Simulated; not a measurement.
**TaH$_{3}$BrClO$_{2}$F$_{2}$: geometry relaxation**

The run: geometry relaxation of TaH$_{3}$BrClO$_{2}$F$_{2}$. Method and program: RKS PBE/def2-SVP.

The input holds or restrains some coordinates. It belongs to a series of runs on one base structure; here: pulled along the bonds that form and break, towards end A.

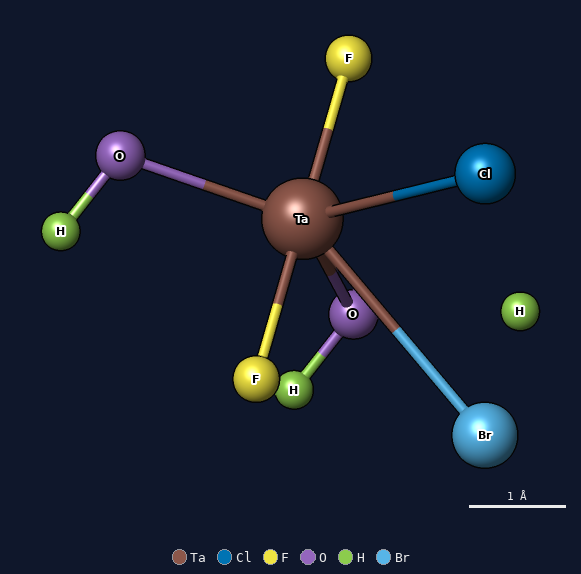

Figure 1. The starting structure (ball-and-stick view, seen at a tilt). Sticks mark near contacts. Bond lengths as drawn: Br–Ta 2.95 Å, Cl–Ta 2.82 Å, F–Ta 1.93 Å, H–O 1.01 Å and O–Ta 2.02 Å.

The input:
```yaml
crystal:
  periodic: [false, false, false]
  atoms:
    - { symbol: Ta, position_ang: [0.0, 0.0, 0.0] }
    - { symbol: Cl, position_ang: [2.82, 0.0, 0.0] }
    - { symbol: F, position_ang: [0.0, 0.0, 1.93] }
    - { symbol: F, position_ang: [0.0, 0.0, -1.93] }
    - { symbol: O, position_ang: [-1.01, 1.7493, 0.0] }
    - { symbol: H, position_ang: [-1.4859, 1.8638, 0.8834] }
    - { symbol: O, position_ang: [-1.01, -1.7493, 0.0] }
    - { symbol: H, position_ang: [-1.6563, -1.7655, 0.776] }
    - { symbol: Br, position_ang: [0.9302, -2.3695, 1.4909] }
    - { symbol: H, position_ang: [2.3056, -1.3257, 0.8342] }
basis:
  gaussian: { orbitals: def2-SVP }
hamiltonian:
  xc: pbe
relax:
  f_tol: 0.15
  max_steps: 25
  restrain:
    - { distance: [0, 8], at: 3.85, k: 30.0 }
    - { distance: [9, 1], at: 2.57, k: 30.0 }
    - { distance: [0, 1], at: 2.47, k: 30.0 }
    - { distance: [9, 8], at: 1.55, k: 30.0 }
output:
  orbitals: {}
```

Hardware: 4 threads of Intel Xeon (Sapphire Rapids), 32 GiB of memory available, shared host.

Run as:
```bash
dft run input.yaml --threads 4 --pin off --max-ram 5120MiB --backend cpu --events-out ev --progress --plain --runs-dir out
```

Log:
```
The last accepted step is kept in [file] (removed where the run ends without a failure and the disk answers)
Engine: dft, x86_64-unknown-linux-gnu
Functional definition: PBE
  parameter kappa = 0.804
  parameter beta = 0.06672455060314922
  exchange = pbe_x(kappa = kappa, mu = beta*pi^2/3)
  correlation = pbe_c(beta = beta)
1600 factors; their error is unknown
mean field evaluation 1: about -93641.3028 eV, gradient 9.7e1 eV
mean field evaluation 2: about -93280.7546 eV, gradient 3.4e2 eV
mean field evaluation 4: about -93652.8861 eV, gradient 5.4e1 eV
mean field evaluation 8: about -93659.3430 eV, gradient 1.9e0 eV
mean field evaluation 16: about -93659.2415 eV, gradient 2.8e-2 eV
mean field -93659.24154062 eV, -3441.9136421036 hartree, gradient 8.4e-6 eV, S^2 0.000000; 0 other end points of the search recorded, 0 dependent functions left out
the calculation of the forces begins
reference -93659.24160502 eV, -3441.9136444702 hartree; 51, 51 occupied and 102, 102 virtual orbitals, 1600 factors
relax step   1: F+E_penalty+E_count = -93659.24154062 eV  Δ(F+E_penalty+E_count) = +0.000e0 eV  max|allowed force component| = 3.555e0 eV/Å  E_restraint = 28.04674308 eV  max|allowed force component, restraints' pulls added| = 2.753e1 eV/Å  Δτ_max = 0.0000 Å  (37 SCF iters, accepted)
  distance Ta 0 - Br 8 = 2.9500 Å
  distance H 9 - Cl 1 = 1.6486 Å
  distance Ta 0 - Cl 1 = 2.8200 Å
  distance H 9 - Br 8 = 1.8473 Å
these checks for a lower state are left out or cut short: starts, cluster_reference, orbital_swaps, neighbouring_geometries, increment
1600 factors; their error is unknown
mean field evaluation 32: about -93659.8768 eV, gradient 3.0e-4 eV
mean field -93659.87680744 eV, -3441.9369877289 hartree, gradient 1.4e-5 eV, S^2 0.000000; 0 other end points of the search recorded, 0 dependent functions left out
[... from here on the field's lines of each further geometry are left out, up to the last ...]
relax step   2: F+E_penalty+E_count = -93659.87680744 eV  Δ(F+E_penalty+E_count) = -6.353e-1 eV  max|allowed force component| = 3.658e0 eV/Å  E_restraint = 12.72695387 eV  max|allowed force component, restraints' pulls added| = 1.869e1 eV/Å  Δτ_max = 0.1930 Å  (47 SCF iters, accepted)
relax step   3: F+E_penalty+E_count = -93660.41755452 eV  Δ(F+E_penalty+E_count) = -5.407e-1 eV  max|allowed force component| = 4.097e0 eV/Å  E_restraint = 3.88330684 eV  max|allowed force component, restraints' pulls added| = 8.750e0 eV/Å  Δτ_max = 0.1923 Å  (39 SCF iters, accepted)
relax step   4: F+E_penalty+E_count = -93661.23108118 eV  Δ(F+E_penalty+E_count) = -8.135e-1 eV  max|allowed force component| = 3.741e0 eV/Å  E_restraint = 0.46284169 eV  max|allowed force component, restraints' pulls added| = 3.901e0 eV/Å  Δτ_max = 0.1948 Å  (38 SCF iters, accepted)
relax step   5: F+E_penalty+E_count = -93661.88996795 eV  Δ(F+E_penalty+E_count) = -6.589e-1 eV  max|allowed force component| = 1.321e0 eV/Å  E_restraint = 0.03998015 eV  max|allowed force component, restraints' pulls added| = 1.229e0 eV/Å  Δτ_max = 0.1918 Å  (35 SCF iters, accepted)
relax step   6: F+E_penalty+E_count = -93661.96261912 eV  Δ(F+E_penalty+E_count) = -7.265e-2 eV  max|allowed force component| = 9.244e-1 eV/Å  E_restraint = 0.04356839 eV  max|allowed force component, restraints' pulls added| = 5.139e-1 eV/Å  Δτ_max = 0.1306 Å  (37 SCF iters, accepted)
relax step   7: F+E_penalty+E_count = -93662.02531043 eV  Δ(F+E_penalty+E_count) = -6.269e-2 eV  max|allowed force component| = 9.369e-1 eV/Å  E_restraint = 0.04321837 eV  max|allowed force component, restraints' pulls added| = 3.098e-1 eV/Å  Δτ_max = 0.1522 Å  (36 SCF iters, accepted)
relax step   8: F+E_penalty+E_count = -93662.04579274 eV  Δ(F+E_penalty+E_count) = -2.048e-2 eV  max|allowed force component| = 8.285e-1 eV/Å  E_restraint = 0.04651859 eV  max|allowed force component, restraints' pulls added| = 2.399e-1 eV/Å  Δτ_max = 0.0803 Å  (31 SCF iters, accepted)
relax step   9: F+E_penalty+E_count = -93661.99804122 eV  Δ(F+E_penalty+E_count) = +4.775e-2 eV  max|allowed force component| = 1.283e0 eV/Å  E_restraint = 0.02610687 eV  max|allowed force component, restraints' pulls added| = 1.283e0 eV/Å  Δτ_max = 0.1936 Å  (36 SCF iters, rejected (line search))
the calculation of the forces begins
reference -93662.05102917 eV, -3442.0168889034 hartree; 51, 51 occupied and 102, 102 virtual orbitals, 1600 factors
relax step  10: F+E_penalty+E_count = -93662.05096306 eV  Δ(F+E_penalty+E_count) = -5.170e-3 eV  max|allowed force component| = 8.608e-1 eV/Å  E_restraint = 0.03783864 eV  max|allowed force component, restraints' pulls added| = 1.002e-1 eV/Å  Δτ_max = 0.0935 Å  (30 SCF iters, accepted)
```

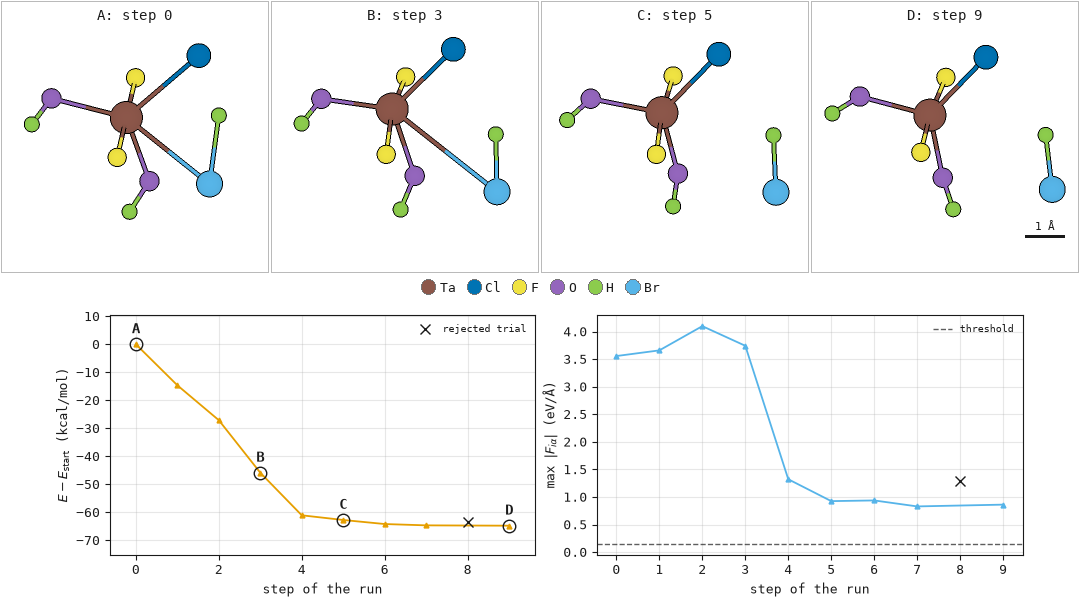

Figure 2. Frames of the restrained relaxation (ball-and-stick view, seen at a tilt) above the curves, on which the letters mark them (the first geometry is step 0 here and step 1 in the log).

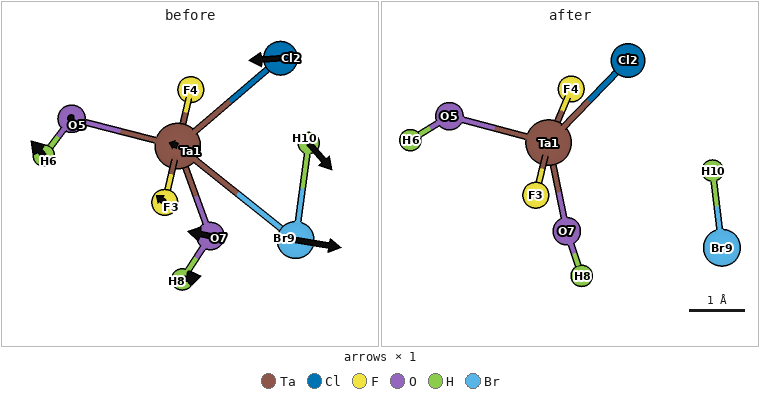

Figure 3. Before (left) and after (right) the restrained relaxation, at one scale (ball-and-stick view, seen at a tilt). The black arrows give the displacements, at true length. The largest move after the best rigid fit is that of Br9, 0.87 Å. Largest moves by element: Br 0.87 Å, H 0.67 Å, Cl 0.61 Å, O 0.45 Å, F 0.21 Å, Ta 0.18 Å. Among the contacts that change: Ta1–Br9 2.950 → 3.856 Å, Ta1–Cl2 2.820 → 2.443 Å, Br9–H10 1.847 → 1.508 Å, Ta1–O5 2.020 → 1.892 Å. Bonds break: Ta1–Br9 (2.95 → 3.86 Å). Among the angles that change: Ta1–O5–H6 109.5° → 125.4°, Ta1–O7–H8 109.5° → 123.6°, Cl2–Ta1–O7 120.0° → 132.0°. Over 9 geometry steps the energy falls by 64.8 kcal/mol. The largest force component goes from 3.6 to 0.86 eV/Å. The line search rejected the trial step at point 8 (counted from 0) and went back. (Atoms are counted from 1 in the order of the input.)

```
  distance Ta 0 - Br 8 = 3.8559 Å
  distance H 9 - Cl 1 = 2.5658 Å
  distance Ta 0 - Cl 1 = 2.4429 Å
  distance H 9 - Br 8 = 1.5083 Å
1600 factors; their error is unknown
mean field -93662.05096306 eV, -3442.0168864740 hartree, gradient 2.7e-5 eV, S^2 0.000000; 1 other end points of the search recorded, 0 dependent functions left out
the calculation of the forces begins
reference -93662.05102917 eV, -3442.0168889034 hartree; 51, 51 occupied and 102, 102 virtual orbitals, 1600 factors
Total energy: -93662.05102917 eV, -3442.0168889034 hartree
Atom 0 at    -0.073430     0.157772    -0.022484 Å, force     0.685849     0.201083    -0.115908 eV/Å
Atom 1 at     2.358950     0.376609     0.036087 Å, force    -0.805014    -0.210339     0.065504 eV/Å
Atom 2 at    -0.037867     0.228144     1.891614 Å, force     0.019203     0.011690    -0.004414 eV/Å
Atom 3 at     0.054979    -0.014678    -1.906078 Å, force     0.007825    -0.011327     0.029632 eV/Å
Atom 4 at    -1.044192     1.777407    -0.136966 Å, force    -0.022002    -0.023931     0.073468 eV/Å
Atom 5 at    -1.555362     2.183422     0.589815 Å, force     0.023302     0.003085    -0.062905 eV/Å
Atom 6 at    -1.213705    -1.354661     0.070943 Å, force     0.005648     0.045085     0.100186 eV/Å
Atom 7 at    -1.296929    -1.921792     0.863750 Å, force     0.007386     0.001218    -0.082475 eV/Å
Atom 8 at     1.385993    -3.082062     1.474609 Å, force     0.860845     0.799483    -0.243439 eV/Å
Atom 9 at     2.315162    -1.947061     1.123208 Å, force    -0.783042    -0.816047     0.240351 eV/Å
Dipole moment:    -0.467620     0.071457     0.430708 e Å
```

Trajectory as extended XYZ (Å, eV, eV/Å), 10 frames, from step=1 to step=10:
```
10
Properties=species:S:1:pos:R:3:forces:R:3 step=1 energy=-93659.24154
Ta    0.0000    0.0000    0.0000   -0.8188  -1.8956  -0.2654
Cl    2.8200    0.0000    0.0000   -1.5258  -0.2214   0.1763
F     0.0000    0.0000    1.9300   -0.8222   2.0057  -0.4959
F     0.0000    0.0000   -1.9300    0.4180   0.0357   1.2001
O    -1.0100    1.7493    0.0000    0.5148  -2.2170   1.3768
H    -1.4859    1.8638    0.8834    0.6206   0.1352  -1.0548
O    -1.0100   -1.7493    0.0000   -1.8411   3.5552  -0.3546
H    -1.6563   -1.7655    0.7760    0.7716  -0.2632  -0.8977
Br    0.9302   -2.3695    1.4909    3.3738  -0.8681   0.0279
H     2.3056   -1.3257    0.8342   -0.6908  -0.2666   0.2873
10
Properties=species:S:1:pos:R:3:forces:R:3 step=2 energy=-93659.87681
Ta    0.0180    0.1002   -0.0638   -0.3971  -2.9730   2.2784
Cl    2.7676    0.1193   -0.0747   -2.0497   0.0110   0.0533
F    -0.0067    0.0202    1.9122   -0.3483   1.2006  -1.5807
F     0.0043    0.0026   -1.9341    0.2229   0.0869  -0.1658
O    -1.0095    1.7418    0.0063    0.2594  -1.1641   0.7426
H    -1.4821    1.8647    0.8786    0.4098   0.1289  -0.7288
O    -1.0174   -1.7056   -0.0065   -0.4397   3.6580  -0.3330
H    -1.6506   -1.7670    0.7704    0.7978  -0.0153  -0.7017
Br    1.0454   -2.5028    1.5697    2.8761   0.1326  -0.2942
H     2.2246   -1.4703    0.9264   -1.3312  -1.0656   0.7297
10
Properties=species:S:1:pos:R:3:forces:R:3 step=3 energy=-93660.41756
Ta    0.0420    0.1843   -0.1033    0.1674  -4.0974   3.1321
Cl    2.6848    0.2456   -0.1532   -2.2159   0.0774   0.0913
F    -0.0062    0.0283    1.8852   -0.0562   0.8983  -1.8021
F     0.0053    0.0044   -1.9442    0.0626   0.0536  -0.8919
O    -1.0087    1.7373    0.0097   -0.2461   0.0971   0.4055
H    -1.4788    1.8667    0.8719    0.2038   0.1818  -0.4371
O    -1.0103   -1.6546   -0.0109    0.2660   3.4169  -0.3424
H    -1.6380   -1.7640    0.7618    0.8655   0.1853  -0.5989
Br    1.1319   -2.6183    1.6429    2.0772   0.2704  -0.2656
H     2.1716   -1.6267    1.0248   -1.1245  -1.0834   0.7091
10
Properties=species:S:1:pos:R:3:forces:R:3 step=4 energy=-93661.23108
Ta    0.0473    0.2129   -0.1191    0.0413  -3.7413   2.2382
Cl    2.5506    0.3380   -0.2017   -1.6326  -0.0044   0.1869
F    -0.0011    0.0495    1.8396    0.1137   0.5995  -1.1475
F     0.0035    0.0054   -1.9666   -0.0215   0.1008  -0.7671
O    -1.0123    1.7467    0.0126   -0.3057   0.4598   0.0938
H    -1.4793    1.8790    0.8661    0.0261   0.2266  -0.1520
O    -0.9951   -1.5611   -0.0276    0.3582   2.5454  -0.1039
H    -1.6035   -1.7483    0.7445    0.9189   0.2857  -0.6103
Br    1.2227   -2.7655    1.7325    1.3175   0.4264  -0.3110
H     2.1609   -1.7534    1.1043   -0.8159  -0.8987   0.5728
10
Properties=species:S:1:pos:R:3:forces:R:3 step=5 energy=-93661.88997
Ta   -0.0229    0.1446   -0.1089    1.3210   0.3990   0.0104
Cl    2.4060    0.3571   -0.1654   -0.8595  -0.2264   0.1496
F     0.0080    0.0954    1.8120   -0.0394   0.0149  -0.0933
F    -0.0165    0.0128   -1.9909    0.0234   0.2120  -0.2316
O    -1.0169    1.7514    0.0032   -0.2458   0.0375   0.0552
H    -1.4770    1.9375    0.8486    0.0401   0.1768  -0.1701
O    -1.0427   -1.4381   -0.1154   -1.0639  -0.5734   1.2290
H    -1.4964   -1.7139    0.7380    0.6314   0.1041  -1.0019
Br    1.3413   -2.8974    1.8056    0.9075   0.6897  -0.4845
H     2.2106   -1.8465    1.1577   -0.7147  -0.8343   0.5373
10
Properties=species:S:1:pos:R:3:forces:R:3 step=6 energy=-93661.96262
Ta   -0.0226    0.1517   -0.0921    0.9244   0.1651  -0.0105
Cl    2.4089    0.3380   -0.1003   -0.8342  -0.1736   0.0793
F    -0.0091    0.0465    1.8253   -0.0301   0.2208  -0.0806
F    -0.0183    0.0603   -1.9777    0.0647   0.0218  -0.1350
O    -1.0429    1.7445   -0.0525   -0.0463   0.0586   0.1734
H    -1.5348    2.0033    0.7516   -0.0099   0.1288  -0.0773
O    -1.0998   -1.4024   -0.0712   -0.4937  -0.2524   0.5139
H    -1.4537   -1.6957    0.8052    0.2738  -0.0361  -0.5013
Br    1.3723   -2.9353    1.7504    0.9138   0.6308  -0.4439
H     2.2935   -1.9079    1.1457   -0.7625  -0.7639   0.4820
10
Properties=species:S:1:pos:R:3:forces:R:3 step=7 energy=-93662.02531
Ta   -0.0652    0.1635   -0.0676    0.7725   0.1572  -0.0222
Cl    2.3731    0.2897   -0.0295   -0.8197  -0.0790   0.0425
F    -0.0576    0.1511    1.8461    0.0379   0.0522   0.0691
F    -0.0017    0.0295   -1.9522    0.0259   0.0507  -0.1083
O    -1.0526    1.7788   -0.0838    0.0699  -0.0059  -0.0467
H    -1.5568    2.1111    0.6816   -0.0308   0.0767   0.0030
O    -1.2029   -1.3479   -0.0190   -0.0225   0.0923  -0.2576
H    -1.3649   -1.8191    0.8122   -0.0774  -0.2625   0.3098
Br    1.3976   -2.9825    1.6143    0.9369   0.6271  -0.2955
H     2.4247   -1.9711    1.1824   -0.8926  -0.7088   0.3060
10
Properties=species:S:1:pos:R:3:forces:R:3 step=8 energy=-93662.04579
Ta   -0.0628    0.1526   -0.0434    0.6873   0.3627  -0.1276
Cl    2.3709    0.3423    0.0010   -0.8023  -0.1780   0.0656
F    -0.0529    0.1881    1.8686    0.0474   0.0020   0.1074
F     0.0210    0.0011   -1.9277    0.0371   0.0209  -0.0744
O    -1.0365    1.7755   -0.1056    0.0831  -0.0769  -0.0682
H    -1.5515    2.1365    0.6387   -0.0373   0.0670   0.0296
O    -1.2169   -1.3453    0.0207   -0.0144   0.0518  -0.1453
H    -1.3439   -1.8644    0.8313   -0.0592  -0.2199   0.2212
Br    1.4035   -3.0336    1.5527    0.8285   0.6968  -0.2766
H     2.3627   -1.9497    1.1484   -0.7702  -0.7265   0.2683
10
Properties=species:S:1:pos:R:3:forces:R:3 step=9 energy=-93661.99804 accepted=F
Ta   -0.0923    0.1590   -0.0021    0.5619   0.3539  -0.0767
Cl    2.3386    0.3934    0.0904   -0.7941  -0.2549   0.0014
F    -0.0433    0.2835    1.9094    0.0078  -0.0326   0.0056
F     0.0518   -0.0456   -1.8849    0.0629  -0.0130   0.0764
O    -1.0291    1.7970   -0.1648   -0.1028  -0.0492   0.1724
H    -1.5534    2.2430    0.5338    0.1450  -0.1185  -0.1738
O    -1.2726   -1.3211    0.1213    0.1426  -1.0918   1.2832
H    -1.2382   -2.0190    0.8627   -0.0540   1.1807  -1.2616
Br    1.3968   -3.1298    1.3849    0.9623   1.0066  -0.2045
H     2.3352   -1.9573    1.1339   -0.9315  -0.9812   0.1775
10
Properties=species:S:1:pos:R:3:forces:R:3 step=10 energy=-93662.05096
Ta   -0.0734    0.1578   -0.0225    0.6858   0.2011  -0.1159
Cl    2.3590    0.3766    0.0361   -0.8050  -0.2103   0.0655
F    -0.0379    0.2281    1.8916    0.0192   0.0117  -0.0044
F     0.0550   -0.0147   -1.9061    0.0078  -0.0113   0.0296
O    -1.0442    1.7774   -0.1370   -0.0220  -0.0239   0.0735
H    -1.5554    2.1834    0.5898    0.0233   0.0031  -0.0629
O    -1.2137   -1.3547    0.0709    0.0056   0.0451   0.1002
H    -1.2969   -1.9218    0.8638    0.0074   0.0012  -0.0825
Br    1.3860   -3.0821    1.4746    0.8608   0.7995  -0.2434
H     2.3152   -1.9471    1.1232   -0.7830  -0.8160   0.2404
```

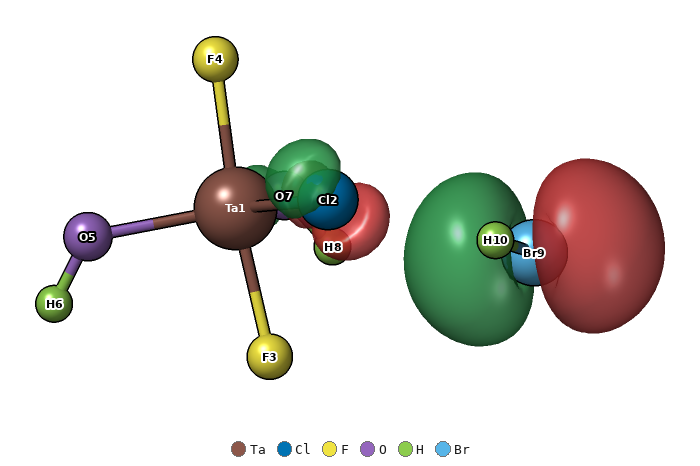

Figure 4. One frontier orbital at ±0.15 Å⁻³ᐟ² (green and red are the two phases), seen from the side. The HOMO−1, at −7.46 eV.

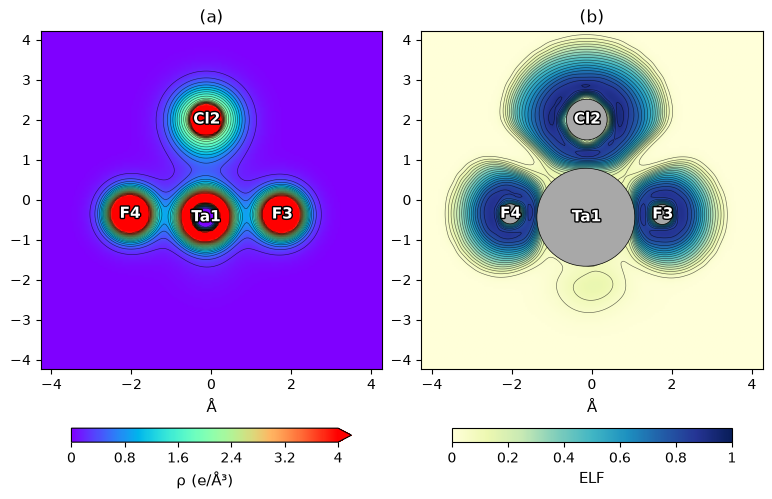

Figure 5. (a) total electron density; (b) electron localisation function on the plane of atoms Cl2, Ta1 and F4. Grey discs, where drawn, cover atomic cores. Ta–F (1.90 Å): ρ at the midpoint is about 0.97 e/Å³; the ELF peaks at about 0.85 in the valence shell of F, 0.5 Å from its nucleus, and drops to about 0.20 between the two atoms. Ta–Cl (2.44 Å): ρ at the midpoint is about 0.51 e/Å³; the ELF peaks at about 0.90 in the valence shell of Cl, 0.9 Å from its nucleus, and is about 0.35 at the midpoint.

Results in brief:

```json
{"quantity": "outcome", "value": "converged under the restraints of the input"}
{"quantity": "total energy", "value": "−93662.0510 eV"}
{"quantity": "mean-field energy", "value": "−93662.0510 eV"}
{"quantity": "largest force (length of the vector) at the end, held atoms and coordinates included", "value": "1.200 eV/Å"}
{"quantity": "wall time", "value": "19 s (CPU time 70 s)"}
{"quantity": "peak memory", "value": "0.26 GiB"}
```
